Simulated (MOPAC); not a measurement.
# C2H5AlS2 (SMILES [CH3][Al]1[CH2]S[S]1) at PM6-D3H4

Aim: the adiabatic ionisation energy of C2H5AlS2 at PM6-D3H4, from 2 runs. 

The calculation is run with MOPAC 23.2.5.

6 further runs of the same task are left out: 6 set aside as unsound or not needed.

### 1 Starting point

C2H5AlS2: 10 atoms, total charge 0, spin state singlet. SMILES: `[CH3][Al]1[CH2]S[S]1`. All atoms were displaced at random from a relaxed shape. The run starts from this shape.

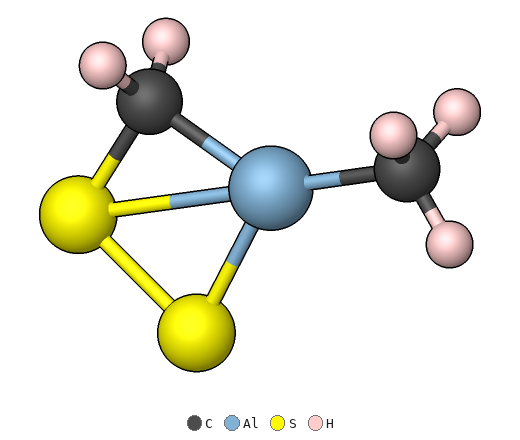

The structure, seen from a chosen angle (carbon dark grey, aluminium light blue, sulfur yellow, hydrogen pink).

### 2 A structure relaxation at PM6-D3H4

Contents of mol.mop:

```
PM6-D3H4 BONDS CYCLES=300 DISP SINGLET GNORM=0.02 PRECISE AUX(PRECISION=6) THREADS=1
C2H5AlS2, PM6-D3H4
[CH3][Al]1[CH2]S[S]1
C     -1.815917    -0.700033    -0.052586
Al    -0.104614     0.200154    -0.257064
C      1.681952     0.136700     0.516010
S      2.308074     1.475018    -0.528489
S      0.492097     1.816952    -1.604009
H     -1.703059    -1.771757    -0.230500
H     -2.187289    -0.576673     0.981911
H     -2.559946    -0.298304    -0.735435
H      1.733877     0.426280     1.583099
H      2.244824    -0.781989     0.350762
```

Run with:

```sh
$ mopac mol.mop
```

mol.out:

```text
MOPAC v23.2.5
PM6-D3H4 CALCULATION RESULTS
[...]
 *  GNORM      - EXIT WHEN GRADIENT NORM DROPS BELOW 0.020
[...]
           Empirical Formula: C2 H5 Al S2  =    10 atoms
      MOLECULAR POINT GROUP   :   Cs
[...]
 CYCLE:     1 TIME:   0.016 TIME LEFT:  2.00D  GRAD.:    43.343 HEAT: -9.382458
[...]
 CYCLE:    37 TIME:   0.000 TIME LEFT:  2.00D  GRAD.:     0.015 HEAT: -11.15329
[...]
     SCF FIELD WAS ACHIEVED
[...]
                              SUM =        -11.15329 KCAL/MOL = FINAL HEAT OF FORMATION
          TOTAL ENERGY            =       -714.22882 EV
          ELECTRONIC ENERGY       =      -2338.49779 EV
          CORE-CORE REPULSION     =       1624.26897 EV
          COSMO AREA              =        144.36 SQUARE ANGSTROMS
          COSMO VOLUME            =        141.13 CUBIC ANGSTROMS
          GRADIENT NORM           =          0.01497          =       0.00473 PER ATOM
          IONIZATION POTENTIAL    =          8.139315 EV
          HOMO LUMO ENERGIES (EV) =         -8.139 -0.729
          NO. OF FILLED LEVELS    =         14
          MOLECULAR WEIGHT        =        120.1630         POINT GROUP:  Cs
[...]
                             CARTESIAN COORDINATES
   1    C       -1.790839940    -0.725259001    -0.017152034
   2   Al       -0.144487964     0.224576566    -0.290911827
   3    C        1.648977136     0.146905795     0.503934511
   4    S        2.326226842     1.469627579    -0.523709498
   5    S        0.519984822     1.830056583    -1.601660326
   6    H       -1.607884334    -1.804624805    -0.202498624
   7    H       -2.116958620    -0.565641642     1.032194038
   8    H       -2.550200300    -0.331509362    -0.725154289
   9    H        1.637874396     0.405381157     1.575792555
  10    H        2.139481036    -0.824066499     0.323793581
           Empirical Formula: C2 H5 Al S2  =    10 atoms
[...]
              NET ATOMIC CHARGES AND DIPOLE CONTRIBUTIONS
  ATOM NO.   TYPE          CHARGE      No. of ELECS.   s-Pop       p-Pop       d-Pop
    1          C          -0.719093        4.7191     1.11453     3.60457
    2         Al           0.858812        2.1412     0.89782     1.17637     0.06700
    3          C          -0.642529        4.6425     1.14047     3.50206
    4          S           0.034283        5.9657     1.94099     3.90480     0.11994
    5          S          -0.432333        6.4323     1.95180     4.38034     0.10019
    6          H           0.178510        0.8215     0.82149
    7          H           0.178570        0.8214     0.82143
    8          H           0.181200        0.8188     0.81880
    9          H           0.181292        0.8187     0.81871
   10          H           0.181288        0.8187     0.81871
 DIPOLE           X         Y         Z       TOTAL
 POINT-CHG.    -2.321    -3.266     2.278     4.609
 HYBRID         0.004     0.279    -0.272     0.389
 SUM           -2.317    -2.987     2.007     4.280
[...]
 * JOB ENDED NORMALLY *
[...]
```

Wall time 0.28 s (1 thread of Intel Xeon Platinum 8488C (Sapphire Rapids), shared host).

The path in brief:

```csv
step,energy from the first frame kept (eV),largest force (eV/Å)
0,0.0000,1.0703
2,-0.0482,0.3462
4,-0.0593,0.2930
6,-0.0641,0.2250
8,-0.0683,0.1102
10,-0.0709,0.0639
12,-0.0724,0.0791
14,-0.0747,0.1034
16,-0.0761,0.0424
18,-0.0765,0.0182
20,-0.0766,0.0108
22,-0.0766,0.0097
24,-0.0767,0.0071
26,-0.0767,0.0100
28,-0.0768,0.0119
30,-0.0768,0.0037
32,-0.0768,0.0018
34,-0.0768,0.0011
36,-0.0768,0.0004
```

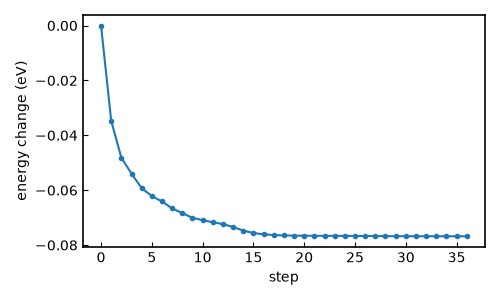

Energy along the run.

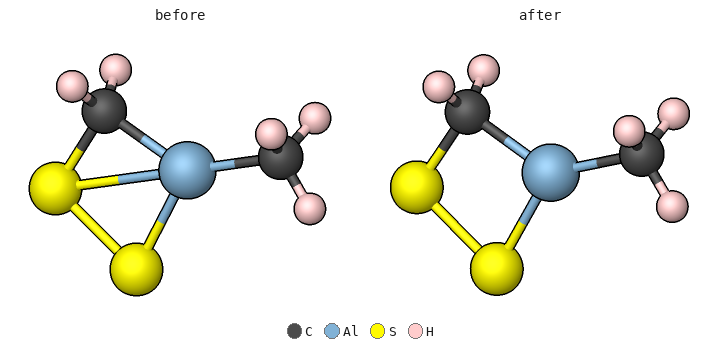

Before and after, at one scale.

After the run. Bond lengths: C1–Al2 1.920 Å, Al2–C3 1.963 Å, C3–S4 1.807 Å, Al2–S5 2.176 Å, S4–S5 2.134 Å, C1–H6 1.110 Å, C1–H7 1.110 Å, C1–H8 1.110 Å, C3–H9 1.103 Å, C3–H10 1.103 Å. Some angles: C1–Al2–C3 134.9°, C1–Al2–S5 135.4°, C3–Al2–S5 89.7°, Al2–C3–S4 94.8°, C3–S4–S5 95.4°, Al2–S5–S4 80.2°, Al2–C1–H6 108.4°, Al2–C1–H7 108.4°, Al2–C1–H8 108.7°, Al2–C3–H9 112.0°.

### 3 The doublet cation: a geometry optimisation at PM6-D3H4

Contents of input.mop:

```
PM6-D3H4 DISP CHARGE=1 CYCLES=300 GNORM=0.05 AUX(PRECISION=9) THREADS=1
C2H5AlS2 optimise

C     -1.790840 +1    -0.725259 +1    -0.017152 +1
Al    -0.144488 +1     0.224577 +1    -0.290912 +1
C      1.648977 +1     0.146906 +1     0.503935 +1
S      2.326227 +1     1.469628 +1    -0.523709 +1
S      0.519985 +1     1.830057 +1    -1.601660 +1
H     -1.607884 +1    -1.804625 +1    -0.202499 +1
H     -2.116959 +1    -0.565642 +1     1.032194 +1
H     -2.550200 +1    -0.331509 +1    -0.725154 +1
H      1.637874 +1     0.405381 +1     1.575793 +1
H      2.139481 +1    -0.824066 +1     0.323794 +1
```

Run with:

```sh
$ mopac input.mop
```

input.out:

```text
MOPAC v23.2.5
PM6-D3H4 CALCULATION RESULTS
[...]
 *  GNORM      - EXIT WHEN GRADIENT NORM DROPS BELOW 0.050
[...]
           Empirical Formula: C2 H5 Al S2  =    10 atoms
      MOLECULAR POINT GROUP   :   Cs
[...]
 CYCLE:     1 TIME:   0.008 TIME LEFT:  2.00D  GRAD.:    88.525 HEAT:  166.8081
[...]
 CYCLE:    31 TIME:   0.000 TIME LEFT:  2.00D  GRAD.:     0.049 HEAT:  161.9988
[...]
     SCF FIELD WAS ACHIEVED
[...]
                              SUM =        161.99877 KCAL/MOL = FINAL HEAT OF FORMATION
          TOTAL ENERGY            =       -706.72744 EV
          ELECTRONIC ENERGY       =      -2339.00790 EV
          CORE-CORE REPULSION     =       1632.28046 EV
          COSMO AREA              =        143.91 SQUARE ANGSTROMS
          COSMO VOLUME            =        140.33 CUBIC ANGSTROMS
          GRADIENT NORM           =          0.04863          =       0.01538 PER ATOM
          IONIZATION POTENTIAL    =         13.687465 EV
          ALPHA SOMO LUMO (EV)    =        -13.687 -5.916
          BETA  SOMO LUMO (EV)    =        -14.420 -6.790
          NO. OF ALPHA ELECTRONS  =         14
          NO. OF BETA  ELECTRONS  =         13
          MOLECULAR WEIGHT        =        120.1630         POINT GROUP:  Cs
[...]
              NET ATOMIC CHARGES AND DIPOLE CONTRIBUTIONS
  ATOM NO.   TYPE          CHARGE      No. of ELECS.   s-Pop       p-Pop       d-Pop
    1          C          -0.718236        4.7182     1.12287     3.59536
    2         Al           1.007558        1.9924     0.87839     1.04288     0.07117
    3          C          -0.829853        4.8299     1.15112     3.67873
    4          S           0.688248        5.3118     1.90744     3.22380     0.18051
    5          S          -0.249678        6.2497     1.95298     4.15020     0.14649
    6          H           0.205669        0.7943     0.79433
    7          H           0.205683        0.7943     0.79432
    8          H           0.204346        0.7957     0.79565
    9          H           0.243140        0.7569     0.75686
   10          H           0.243122        0.7569     0.75688
 DIPOLE           X         Y         Z       TOTAL
 POINT-CHG.     0.462    -1.945     2.092     2.894
 HYBRID        -0.310     0.418    -0.530     0.743
 SUM            0.152    -1.527     1.562     2.190
[...]
                    (S**2)  =    0.768815
[...]
 * JOB ENDED NORMALLY *
[...]
```

Wall time 0.28 s (1 thread of Intel Xeon Platinum 8488C (Sapphire Rapids), shared host).

The path in brief:

```csv
step,energy from the first frame kept (eV),largest force (eV/Å)
0,0.0000,1.8975
2,-0.1926,0.4183
4,-0.1996,0.2721
6,-0.2047,0.1676
8,-0.2066,0.1060
10,-0.2074,0.0405
12,-0.2076,0.0184
14,-0.2078,0.0281
16,-0.2083,0.0320
18,-0.2085,0.0159
20,-0.2085,0.0055
22,-0.2085,0.0041
24,-0.2085,0.0030
26,-0.2085,0.0045
28,-0.2085,0.0032
30,-0.2086,0.0013
```

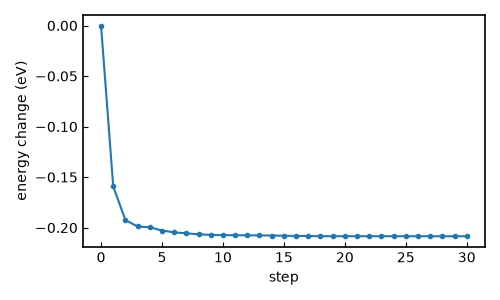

Energy along the run.

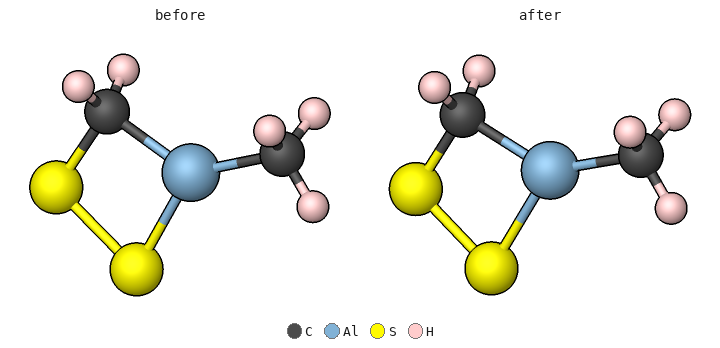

Before and after, at one scale.

After the run. Bond lengths: C1–Al2 1.892 Å, Al2–C3 1.981 Å, C3–S4 1.731 Å, Al2–S5 2.250 Å, S4–S5 2.035 Å, C1–H6 1.117 Å, C1–H7 1.117 Å, C1–H8 1.116 Å, C3–H9 1.117 Å, C3–H10 1.117 Å. Some angles: C1–Al2–C3 140.5°, C1–Al2–S5 135.3°, C3–Al2–S5 84.2°, Al2–C3–S4 97.0°, C3–S4–S5 97.8°, Al2–S5–S4 81.0°, Al2–C1–H6 109.3°, Al2–C1–H7 109.3°, Al2–C1–H8 109.8°, Al2–C3–H9 110.4°.

### 4 Outcome

Level: PM6-D3H4.

```
                                                               quantity           value
                               run 1, PM6-D3H4: total energy at the end    -26.24743 Eh
                                         run 1, PM6-D3H4: dipole moment          4.28 D
                                           run 1, PM6-D3H4: HOMO energy        -8.14 eV
                                           run 1, PM6-D3H4: LUMO energy        -0.73 eV
                                         run 1, PM6-D3H4: HOMO–LUMO gap         7.41 eV
                                     run 1, PM6-D3H4: dispersion energy    -2.82 kJ/mol
                                     run 1, PM6-D3H4: heat of formation  -11.2 kcal/mol
                                doublet cation: total energy at the end    -25.97175 Eh
                             doublet cation: HOMO energy (over α and β)       -13.69 eV
                             doublet cation: LUMO energy (over α and β)        -6.79 eV
                                      doublet cation: dispersion energy    -2.78 kJ/mol
                                      doublet cation: heat of formation  162.0 kcal/mol
                                                   doublet cation: ⟨S²⟩           0.769
adiabatic ionisation energy (to the doublet cation, no zero-point term)        7.509 eV
```

**Reading.** The adiabatic ionisation energy (to the doublet cation, no zero-point term) is 7.51 eV (173 kcal/mol). The optimisation (run 1, PM6-D3H4) took 36 steps and changed the energy by -0.077 eV. The optimisation (doublet cation) took 30 steps and changed the energy by -0.209 eV.
